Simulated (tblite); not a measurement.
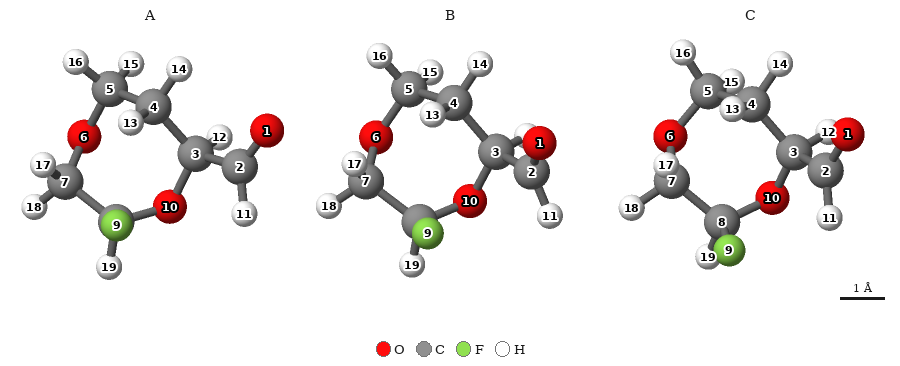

3 geometries from one relaxation of C6H9FO3, in shuffled order. A ball-and-stick model, seen from a free direction.

Method: tblite 0.8.0, GFN2-xTB geometry optimisation, gas phase. 

Put them in the order of the run, from the start to the converged end.

C, B, A. They are steps 0, 55, 113, at +0.584 eV, +0.041 eV relative to the last. After 113 geometry steps the energy has fallen by 0.584 eV. The atom that moves furthest after the best rigid fit is F9 (0.77 Å). Largest moves by element: F 0.77 Å, H 0.73 Å, O 0.58 Å, C 0.38 Å. Near-neighbour distances that change, for instance: C7–C8 1.501 → 1.558 Å, C3–O10 1.376 → 1.427 Å, O1–C2 1.246 → 1.196 Å, C4–H14 1.129 → 1.090 Å. Among the angles between lasting bonds that change: C3–C2–H11 119.4° → 113.1°, H17–C7–H18 104.1° → 108.8°, C5–C4–H14 105.1° → 109.6°. Groups turn about C5–O6 by about 35°, C7–C8 by about 30°, C3–C4 by about 25°. The run took 0.71 s on 1 thread of Arm Neoverse V2, with other jobs on the host.
